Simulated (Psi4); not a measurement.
## Energy and gradient calculation of Si2H5 (part 1 of 2)

The run: energy and gradient calculation of Si2H5, multiplicity 2. Method and program: M06-2X/6-311+G**, UKS (Psi4 1.11).

The geometry comes from this level: PBE0-D4/def2-TZVP.

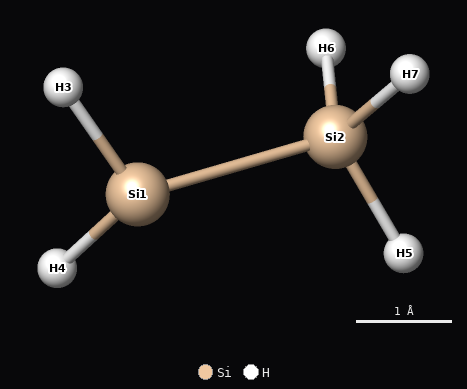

**Figure 1.** The structure as given in the input (ball-and-stick view, seen at a tilt; atoms are numbered from 1 in the order of the input).

## Input file (calc.in)
```
memory 1.6 GB

molecule {
  0 2
  Si    -0.39608660    -2.57229520    -0.36112666
  Si     0.67633298     1.68034447    -0.11716302
  H     -0.00491329    -4.01358932     2.02257387
  H     -2.97367303    -3.07004906    -1.37118528
  H      0.39684249     2.83988042    -2.66073438
  H     -0.93692621     3.10500900     1.69810790
  H      3.35407490     1.90257626     0.70335606
  units bohr
  symmetry c1
}

set reference uks
set puream true
set e_convergence 1e-09
set d_convergence 1e-08
set scf_type pk
set dft_radial_points 99
set dft_spherical_points 590
set maxiter 200

E, wfn = gradient("m06-2x/6-311+G**", return_wfn=True)
oeprop(wfn, "DIPOLE", "MULLIKEN_CHARGES", "WIBERG_LOWDIN_INDICES", title="M06-2X")
```

Hardware: 1 thread of Intel Xeon @ 2.50GHz (Skylake/Cascade Lake), 160 GiB of memory available, shared host.

Run as:
```bash
psi4 calc.in calc.out -n 1
```

## The program's output
```
Psi4 1.11 release

gradient() will perform analytic gradient computation.

   => Loading Basis Set <=

    Name: 6-311+G**
    Role: ORBITAL
    Keyword: BASIS

         ---------------------------------------------------------
                                   SCF
                              UKS Reference
                        1 Threads,   1525 MiB Core
         ---------------------------------------------------------

  ==> Geometry <==

    Molecular point group: c1
    Full point group: C1

    Geometry (in Bohr), charge = 0, multiplicity = 2:

       Center              X                  Y                   Z               Mass
    ------------   -----------------  -----------------  -----------------  -----------------
         SI          -0.521913367363    -2.175786676000    -0.148218730119    27.976926534650
         SI           0.550506212637     2.076852994000     0.095744909881    27.976926534650
         H           -0.130740057363    -3.617080796000     2.235481799881     1.007825032230
         H           -3.099499797363    -2.673540536000    -1.158277350119     1.007825032230
         H            0.271015722637     3.236388944000    -2.447826450119     1.007825032230
         H           -1.062752977363     3.501517524000     1.911015829881     1.007825032230
         H            3.228248132637     2.299084784000     0.916263989881     1.007825032230

  Running in c1 symmetry.

  Rotational constants: A =      1.77219  B =      0.17925  C =      0.17481 [cm^-1]
  Rotational constants: A =  53128.89005  B =   5373.81483  C =   5240.81142 [MHz]
  Nuclear repulsion =   82.797384058725640

  Charge       = 0
  Multiplicity = 2
  Electrons    = 33
  Nalpha       = 17
  Nbeta        = 16

  ==> Algorithm <==

  SCF Algorithm Type is PK.
  DIIS enabled.
  MOM disabled.
  Fractional occupation disabled.
  Guess Type is SAD.
  Energy threshold   = 1.00e-09
  Density threshold  = 1.00e-08
  Integral threshold = 1.00e-12

  ==> Primary Basis <==

  Basis Set: 6-311+G**
    Blend: 6-311+G**
    Number of shells: 48
    Number of basis functions: 90
    Number of Cartesian functions: 92
    Spherical Harmonics?: true
    Max angular momentum: 2

  ==> DFT Potential <==

   => LibXC <=

    Version 7.1.2

   => Composite Functional: M06-2X <=

    Deriv               =              1
    GGA                 =           TRUE
    Meta                =           TRUE

    Exchange Hybrid     =           TRUE
    MP2 Hybrid          =          FALSE

   => Exchange Functionals <=

    1.0000   XC_HYB_MGGA_X_M06_2X

   => Exact (HF) Exchange <=

    0.5400               HF

   => Correlation Functionals <=

    1.0000   XC_MGGA_C_M06_2X

   => LibXC Density Thresholds  <==

    XC_MGGA_C_M06_2X:  1.00E-12
    XC_HYB_MGGA_X_M06_2X:  1.00E-15

   => Molecular Quadrature <=

    Radial Scheme          =       TREUTLER
    Pruning Scheme         =           NONE
    Nuclear Scheme         =       TREUTLER

    Blocking Scheme        =         OCTREE
    BS radius alpha        =              1
    Pruning alpha          =              1
    Radial Points          =             99
    Spherical Points       =            590
    Total Points           =         393481
    Total Blocks           =           2831
    Max Points             =            256
    Max Functions          =             88
    Weights Tolerance      =       1.00E-15

  ==> Integral Setup <==

  Using in-core PK algorithm.
   Calculation information:
      Number of atoms:                   7
      Number of AO shells:              48
      Number of primitives:             80
      Number of atomic orbitals:        92
      Number of basis functions:        90

      Integral cutoff                 1.00e-12
      Number of threads:                 1

  Performing in-core PK
  Using 16773120 doubles for integral storage.
  We computed 605429 shell quartets total.
  Whereas there are 692076 unique shell quartets.

  ==> DiskJK: Disk-Based J/K Matrices <==

    J tasked:                  Yes
    K tasked:                  Yes
    wK tasked:                  No
    Memory [MiB]:              500
    Schwarz Cutoff:          1E-12

  Cached 25.0% of DFT collocation blocks in 0.462 [GiB].

  Minimum eigenvalue in the overlap matrix is 1.1683990313E-03.
  Reciprocal condition number of the overlap matrix is 1.8029062877E-04.
    Using symmetric orthogonalization.

  ==> Pre-Iterations <==

  SCF Guess: Superposition of Atomic Densities via on-the-fly atomic UHF (no occupation information).

   -------------------------
    Irrep   Nso     Nmo
   -------------------------
     A         90      90
   -------------------------
    Total      90      90
   -------------------------

  ==> Iterations <==

                        Total Energy        Delta E     RMS |[F,P]|

   @UKS iter SAD:  -581.35864201839877   -5.81359e+02   0.00000e+00
   @UKS iter   1:  -581.83854120988246   -4.79899e-01   4.26081e-03 ADIIS/DIIS
   @UKS iter   2:  -581.87382847661468   -3.52873e-02   2.13378e-03 ADIIS/DIIS
   @UKS iter   3:  -581.88428664819071   -1.04582e-02   1.58149e-04 ADIIS/DIIS
   @UKS iter   4:  -581.88452309160220   -2.36443e-04   5.64540e-05 DIIS
   @UKS iter   5:  -581.88455048866115   -2.73971e-05   1.34402e-05 DIIS
   @UKS iter   6:  -581.88455349801541   -3.00935e-06   4.26954e-06 DIIS
   @UKS iter   7:  -581.88455375119099   -2.53176e-07   1.52537e-06 DIIS
   @UKS iter   8:  -581.88455378159995   -3.04090e-08   3.92448e-07 DIIS
   @UKS iter   9:  -581.88455378383878   -2.23883e-09   8.80510e-08 DIIS
   @UKS iter  10:  -581.88455378399283   -1.54046e-10   2.41071e-08 DIIS
   @UKS iter  11:  -581.88455378400715   -1.43245e-11   8.31342e-09 DIIS
  Energy and wave function converged.

  ==> Post-Iterations <==

   Electrons on quadrature grid:
      Nalpha   =   17.0000002560 ; deviation = 2.560e-07
      Nbeta    =   16.0000000456 ; deviation = 4.559e-08
      Ntotal   =   33.0000003016 ; deviation = 3.016e-07

   @Spin Contamination Metric:   3.864052211E-03
   @S^2 Expected:                7.500000000E-01
   @S^2 Observed:                7.538640522E-01
   @S   Expected:                5.000000000E-01
   @S   Observed:                5.000000000E-01

    Orbital Energies [Eh]
    ---------------------

    Alpha Occupied:

       1A    -67.002297     2A    -66.994576     3A     -5.551498
       4A     -5.546406     5A     -3.868764     6A     -3.861338
       7A     -3.861248     8A     -3.857927     9A     -3.857370
      10A     -3.857272    11A     -0.643132    12A     -0.569993
      13A     -0.425621    14A     -0.414345    15A     -0.398573
      16A     -0.359556    17A     -0.255609

    Alpha Virtual:

      18A      0.013628    19A      0.026636    20A      0.036111
      21A      0.042402    22A      0.043048    23A      0.048103
      24A      0.060212    25A      0.060278    26A      0.072527
      27A      0.080870    28A      0.094320    29A      0.100117
      30A      0.117909    31A      0.167005    32A      0.255476
      33A      0.285086    34A      0.290820    35A      0.304771
      36A      0.313173    37A      0.320533    38A      0.385239
      39A      0.392458    40A      0.405725    41A      0.423760
      42A      0.453375    43A      0.514503    44A      0.531296
      45A      0.540743    46A      0.554163    47A      0.653959
      48A      0.682970    49A      0.687035    50A      0.769909
      51A      0.892687    52A      0.909271    53A      0.910887
      54A      0.994303    55A      1.196813    56A      1.202895
      57A      1.223603    58A      1.235722    59A      1.297229
      60A      1.327072    61A      1.363851    62A      1.390387
      63A      1.448501    64A      1.455642    65A      1.519349
      66A      1.521579    67A      1.603499    68A      1.632855
      69A      1.636223    70A      1.685676    71A      1.869329
      72A      1.924693    73A      2.080463    74A      2.097205
      75A      2.104159    76A      2.578395    77A      2.611830
      78A      2.638580    79A      2.641981    80A      2.746228
      81A      5.581016    82A      5.695639    83A     11.466976
      84A     11.522978    85A     11.588982    86A     11.591455
      87A     11.598493    88A     11.601921    89A    141.171632
      90A    141.306695

    Beta Occupied:

       1A    -66.996836     2A    -66.994493     3A     -5.548689
       4A     -5.546373     5A     -3.859403     6A     -3.859233
       7A     -3.857711     8A     -3.857348     9A     -3.857332
      10A     -3.855165    11A     -0.631323    12A     -0.551065
      13A     -0.422006    14A     -0.408109    15A     -0.396646
      16A     -0.351207

    Beta Virtual:

      17A     -0.086434    18A      0.008034    19A      0.014072
      20A      0.031006    21A      0.039491    22A      0.044014
      23A      0.049590    24A      0.058581    25A      0.061921
      26A      0.076014    27A      0.089701    28A      0.091468
      29A      0.105365    30A      0.108979    31A      0.167926
      32A      0.250391    33A      0.274590    34A      0.279747
      35A      0.297655    36A      0.299421    37A      0.318086
      38A      0.384210    39A      0.387423    40A      0.405893
      41A      0.423676    42A      0.449579    43A      0.516416
      44A      0.549137    45A      0.558595    46A      0.568007
      47A      0.676490    48A      0.699266    49A      0.708074
      50A      0.817303    51A      0.908687    52A      0.911208
      53A      0.919968    54A      1.014716    55A      1.211811
      56A      1.215510    57A      1.229588    58A      1.238778
      59A      1.307896    60A      1.327510    61A      1.376434
      62A      1.397117    63A      1.455787    64A      1.457978
      65A      1.531448    66A      1.532365    67A      1.612668
      68A      1.633366    69A      1.636417    70A      1.689450
      71A      1.874016    72A      1.941557    73A      2.098933
      74A      2.101765    75A      2.110856    76A      2.590547
      77A      2.616305    78A      2.642237    79A      2.656771
      80A      2.750479    81A      5.597225    82A      5.699045
      83A     11.494267    84A     11.532921    85A     11.595867
      86A     11.599043    87A     11.602303    88A     11.604120
      89A    141.179309    90A    141.308208

    Final Occupation by Irrep:
              A
    DOCC [    16 ]
    SOCC [     1 ]
    NA   [    17 ]
    NB   [    16 ]

  @UKS Final Energy:  -581.88455378400715

   => Energetics <=

    Nuclear Repulsion Energy =             82.7973840587256404
    One-Electron Energy =                -970.2791451108041656
    Two-Electron Energy =                 326.2856503249530533
    DFT Exchange-Correlation Energy =     -20.6884430568816988
    Empirical Dispersion Energy =           0.0000000000000000
    VV10 Nonlocal Energy =                  0.0000000000000000
    Total Energy =                       -581.8845537840072666

  UHF NO Occupations:
  HONO-2 :   15  A 1.9996803
  HONO-1 :   16  A 1.9988264
  HONO-0 :   17  A 1.0000000
  LUNO+0 :   18  A 0.0011736
  LUNO+1 :   19  A 0.0003197
  LUNO+2 :   20  A 0.0003178
  LUNO+3 :   21  A 0.0001052

Computation Completed
```

Cost: the Psi4 run behind this (7 atoms in its input) took 65 s of wall time on one thread of Intel Xeon Platinum 8259CL (Skylake/Cascade Lake). The machine was shared with other jobs, which can slow a run.
